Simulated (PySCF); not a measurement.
# C₂H₇As: runs on many settings

Aim: see how C₂H₇As (`CC[AsH2]`) answers to the choice of functional, basis, grid and SCF options.

Computed with PySCF 2.14.0, with density-fitted response routines of our own, on a single molecule, in the gas phase or a continuum. Atoms are numbered from 0 throughout.

## Step 1: The molecule as given

10 atoms, charge 0, multiplicity 1; geometry from: GFN2-xTB.

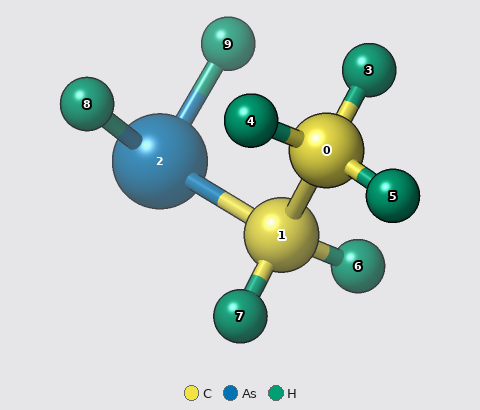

As it starts; carbon yellow, arsenic blue, hydrogen teal, atoms numbered.

## Step 2: Excited states and response: PBE0/ANO-RCC-VDZP

The job: settings as JSON, then the geometry in Å.

```
{"job": {"kind": "uv", "xc": "PBE0", "basis": "ANO-RCC-VDZP", "nstates": 1, "ntriplets": 5, "tda": true}, "charge": 0, "multiplicity": 1}
C     -0.854342     0.585133    -0.312093
C     -0.182942    -0.767769    -0.134292
As     1.647160    -0.683545     0.627073
H     -0.941546     1.097805     0.645688
H     -0.271350     1.216802    -0.982127
H     -1.853864     0.474612    -0.732054
H     -0.786415    -1.403566     0.521551
H     -0.118233    -1.284545    -1.097262
H      2.086334     0.455563    -0.251103
H      1.284081     0.314166     1.692092
```

With the program's defaults for keys left out, this is: TDA PBE0/ANO-RCC-VDZP, vertical, gas phase, core orbitals frozen in the response.

Started as:

```
> OMP_NUM_THREADS=1 python probes_run.py task.json out
```

One launch serves the whole session: the jobs run in the order shown.

Log:

```text
coarse grid: 35000 points
cycle   1  E = -2300.2231609964  dE = -2.395e-03  |g| = 3.216e-01  |ddm| = 3.926e+00
cycle   2  E = -2300.2127905986  dE =  1.037e-02  |g| = 3.640e-01  |ddm| = 7.042e-01
cycle   3  E = -2300.2479399075  dE = -3.515e-02  |g| = 4.429e-02  |ddm| = 4.287e-01
cycle   4  E = -2300.2484794296  dE = -5.395e-04  |g| = 1.355e-02  |ddm| = 6.178e-02
cycle   5  E = -2300.2485241500  dE = -4.472e-05  |g| = 3.408e-03  |ddm| = 1.444e-02
cycle   6  E = -2300.2485270820  dE = -2.932e-06  |g| = 3.730e-04  |ddm| = 3.726e-03
final grid: 73096 points
cycle   7  E = -2300.2485381815  dE = -6.722e-08  |g| = 2.792e-04  |ddm| = 1.935e-03
cycle   8  E = -2300.2485381852  dE = -3.716e-09  |g| = 2.721e-04  |ddm| = 8.419e-04
cycle   9  E = -2300.2485382102  dE = -2.493e-08  |g| = 2.599e-05  |ddm| = 4.077e-04
cycle  10  E = -2300.2485382104  dE = -1.924e-10  |g| = 4.520e-06  |ddm| = 2.855e-05
converged SCF energy = -2300.2485382104

Static polarisability (au): isotropic 52.981, principal 46.498 49.948 62.498

Singlet excitations
state   eV       nm        f      main configurations
  1   6.1852    200.5   0.07350   H->L 0.98

Triplet excitations (Tamm-Dancoff, eV): 5.2852 5.6952 6.2992 7.0962 7.3752
```

Run time: 7.8 s. Hardware: 1 thread of Intel Xeon Platinum 8488C, shared host; peak memory 0.47 GiB.

The orbitals next to the gap, with their largest atomic shares:

```csv
orbital,eV,atoms
HOMO−3,-10.19,"C0 24 %, As2 22 %, H4 11 %"
HOMO−2,-9.57,"As2 26 %, C1 17 %, H9 14 %"
HOMO−1,-9.08,"As2 33 %, C1 27 %, C0 9 %"
HOMO,-7.16,"As2 70 %, C1 10 %, C0 6 %"
LUMO,0.08,"As2 28 %, H7 12 %, H6 12 %"
LUMO+1,0.84,"As2 49 %, C1 12 %, H8 12 %"
LUMO+2,0.96,"As2 60 %, H9 16 %, H8 16 %"
```

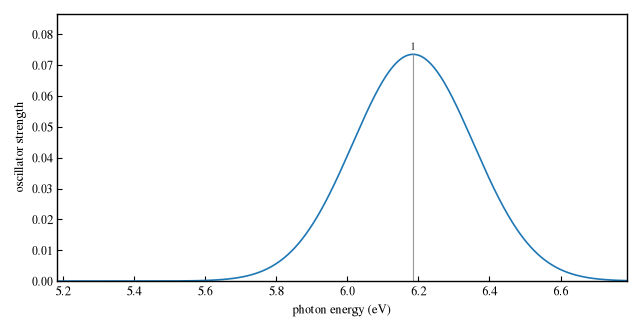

Absorption spectrum from the 1 singlet states computed; above the last one it falls off for lack of states. Lines are broadened to a width of 0.40 eV (Gaussian).

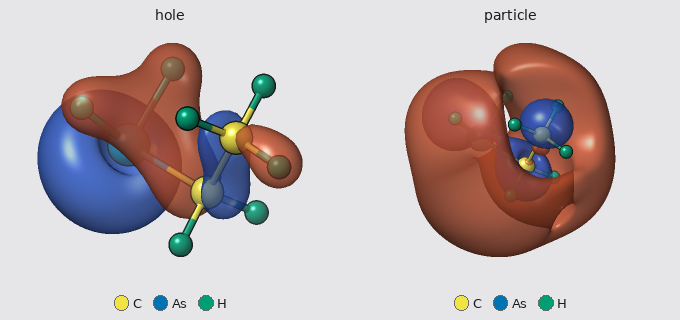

Leading natural transition orbitals of singlet state 1: the electron leaves the hole (left) for the particle orbital (right).

Ground-state properties from the same run:

```csv
property,computed
dipole moment (D),1.25
polarisability (Å³),7.85
HOMO–LUMO gap (eV),7.24
−ε(HOMO) (eV),7.16
```

Orbitals, density, ELF and potential are computed afterwards from the orbital file.

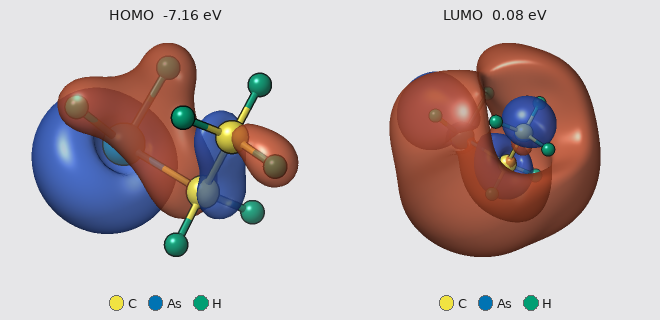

Frontier orbitals at PBE0/ANO-RCC-VDZP; each surface holds 70 % of the orbital's density, blue and red mark the sign.

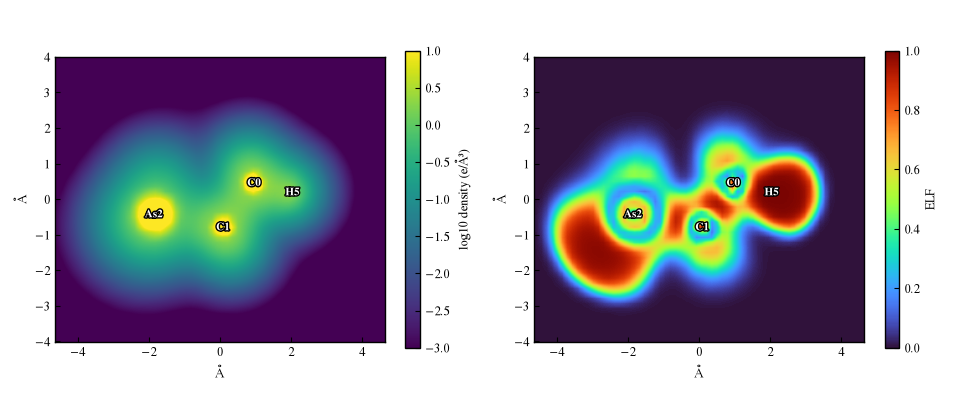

Density (left) and ELF (right) in a plane through or near 4 of the atoms.

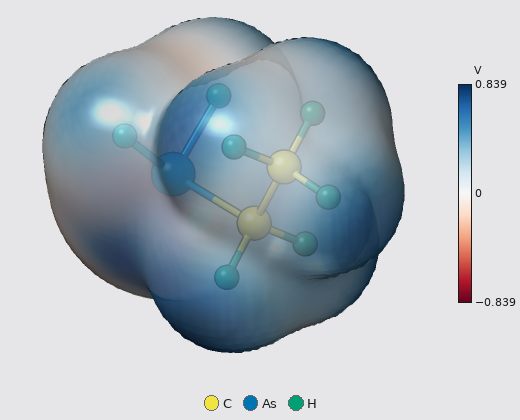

Electrostatic potential on the surface of density 0.002 e/bohr³; red is low, blue high. It runs from -0.84 V near As2 to 0.79 V near H7.

## Step 3: J couplings: PBE0/pcSseg-0

Settings changed since step 2:

```diff
@@ -1,2 +1,2 @@
-{"job": {"kind": "uv", "xc": "PBE0", "basis": "ANO-RCC-VDZP", "nstates": 1, "ntriplets": 5, "tda": true}, "charge": 0, "multiplicity": 1}
+{"job": {"kind": "j", "xc": "PBE0", "basis": "pcSseg-0", "scf": {"guess": "huckel"}}, "charge": 0, "multiplicity": 1}
 C     -0.854342     0.585133    -0.312093
```

Level: PBE0/pcSseg-0 indirect spin-spin coupling, non-relativistic, gas phase.

Log:

```text
final grid: 73096 points
cycle   1  E = -2311.7986091835  dE = -9.178e-02  |g| = 2.368e+00  |ddm| = 4.421e+00
cycle   2  E = -2308.9507784431  dE =  2.848e+00  |g| = 2.970e+00  |ddm| = 1.134e+01
cycle   3  E = -2313.0468276234  dE = -4.096e+00  |g| = 6.112e-01  |ddm| = 1.109e+01
cycle   4  E = -2313.1713847751  dE = -1.246e-01  |g| = 1.850e-01  |ddm| = 1.949e+00
cycle   5  E = -2313.1801161224  dE = -8.731e-03  |g| = 5.510e-02  |ddm| = 4.139e-01
cycle   6  E = -2313.1808442080  dE = -7.281e-04  |g| = 1.580e-02  |ddm| = 6.427e-02
cycle   7  E = -2313.1809019163  dE = -5.771e-05  |g| = 2.968e-03  |ddm| = 2.173e-02
cycle   8  E = -2313.1809050380  dE = -3.122e-06  |g| = 4.158e-04  |ddm| = 7.097e-03
cycle   9  E = -2313.1809051082  dE = -7.014e-08  |g| = 6.596e-05  |ddm| = 1.100e-03
cycle  10  E = -2313.1809051096  dE = -1.452e-09  |g| = 8.420e-06  |ddm| = 1.449e-04
cycle  11  E = -2313.1809051096  dE = -1.864e-11  |g| = 6.079e-07  |ddm| = 1.741e-05
converged SCF energy = -2313.1809051096

Indirect spin-spin couplings (Hz)
  i      j    bonds     total        FC       PSO       DSO        SD
  0 C    1 C    1     70.117    70.083    -0.206     0.239         -
  0 C    3 H    1    134.514   132.157     1.531     0.826         -
  0 C    4 H    1    134.495   132.138     1.532     0.825         -
  0 C    5 H    1    136.063   133.764     1.543     0.756         -
  0 C    6 H    2     -6.885    -6.992     0.182    -0.075         -
  0 C    7 H    2     -6.893    -7.001     0.182    -0.075         -
  0 C    8 H    3      4.409     4.227    -0.046     0.228         -
  0 C    9 H    3      4.422     4.240    -0.046     0.228         -
  1 C    3 H    2     -7.998    -8.176     0.158     0.020         -
  1 C    4 H    2     -7.996    -8.173     0.158     0.020         -
  1 C    5 H    2     -6.910    -7.113     0.255    -0.052         -
  1 C    6 H    1    141.190   138.481     1.490     1.219         -
  1 C    7 H    1    141.135   138.425     1.490     1.220         -
  1 C    8 H    2     -4.264    -4.333     0.182    -0.112         -
  1 C    9 H    2     -4.263    -4.333     0.182    -0.112         -
  3 H    4 H    2    -13.270   -12.343     1.070    -1.998         -
  3 H    5 H    2    -13.612   -12.496     1.114    -2.230         -
  3 H    6 H    3      2.587     2.568     0.126    -0.107         -
  3 H    7 H    3      7.859     9.295     1.072    -2.509         -
  3 H    9 H    4      1.597    -0.382    -0.664     2.644         -
  4 H    5 H    2    -13.627   -12.512     1.113    -2.228         -
  4 H    6 H    3      7.864     9.300     1.072    -2.509         -
  4 H    7 H    3      2.599     2.579     0.125    -0.104         -
  4 H    8 H    4      1.598    -0.377    -0.663     2.638         -
  5 H    6 H    3      2.471     2.546     0.115    -0.190         -
  5 H    7 H    3      2.454     2.531     0.116    -0.192         -
  5 H    8 H    4     -0.683    -0.176     0.459    -0.966         -
  5 H    9 H    4     -0.682    -0.176     0.459    -0.965         -
  6 H    7 H    2    -13.666   -13.453     0.978    -1.191         -
  6 H    8 H    3      6.003     8.669     0.777    -3.443         -
  6 H    9 H    3      0.968     1.244     0.097    -0.373         -
  7 H    8 H    3      0.980     1.253     0.096    -0.369         -
  7 H    9 H    3      5.995     8.660     0.777    -3.442         -
  8 H    9 H    2    -15.451   -15.117    -0.058    -0.276         -
```

Wall time 2.5 s (1 thread of Intel Xeon Platinum 8488C, shared host); peak memory 0.38 GiB.

The basis is not made for couplings: without tight functions at the nuclei these values are rough.

Couplings of 1 Hz or more over one to four bonds, nine at most for each number, with means over like pairs (isotopes 13C, 1H):

```csv
pair,bonds,J (Hz),Fermi contact (Hz),dihedral (°)
C1–H6,1,141.2,138.5,–
C0–H3,1,135.0,132.7,–
C0–C1,1,70.1,70.1,–
H8–H9,2,-15.5,-15.1,–
H6–H7,2,-13.7,-13.5,–
H3–H4,2,-13.5,-12.5,–
C1–H3,2,-7.6,-7.8,–
C0–H6,2,-6.9,-7.0,–
C1–H8,2,-4.3,-4.3,–
C0–H8,3,4.4,4.2,-45
H3–H6,3,4.3,4.8,–
H6–H8,3,3.5,5.0,–
```

Means hide unlike values in this fixed geometry: H3–H6 from 2.5 to 7.9 Hz; H6–H8 from 1.0 to 6.0 Hz. They hold only if the pairs exchange fast.

The spin-dipole term was not solved, so all couplings lack that part.

The response was solved for the nuclei of C, H alone, so couplings that need other nuclei can be missing.

Quadrupole couplings from the field gradients of the same density:

```csv
atom,isotope,eQq/h (MHz),η
As2,75As,-205.3,0.16
```

[end of part 1 of 2]
